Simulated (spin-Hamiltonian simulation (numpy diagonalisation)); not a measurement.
# Cu²⁺: spin levels against field

Levels of a spin Hamiltonian for Cu²⁺ in a compressed octahedron with the field along y. Spin S = 1/2; g = 2.1600, 2.2230 and 2.0257 along x, y and z; A(⁶³Cu) = 2.70, 58.0 and 202 MHz along x, y and z.

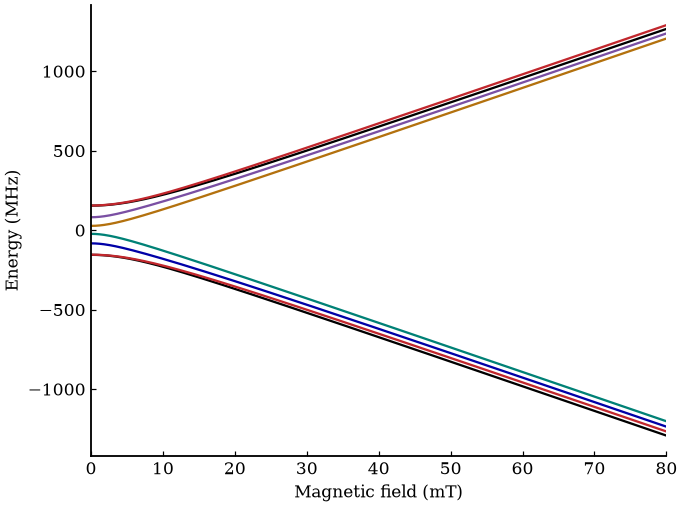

The diagram has 8 levels: 2S + 1 = 2 for the electron spin times 2I + 1 = 4 for the ⁶³Cu nucleus. At zero field they fall into eight groups between 0 and 310 MHz above the lowest. The splitting comes from the hyperfine coupling alone. Towards strong fields the slopes approach ±g μ_B/2h = ±15.6 GHz/T.

Values given without a source come from calculations.
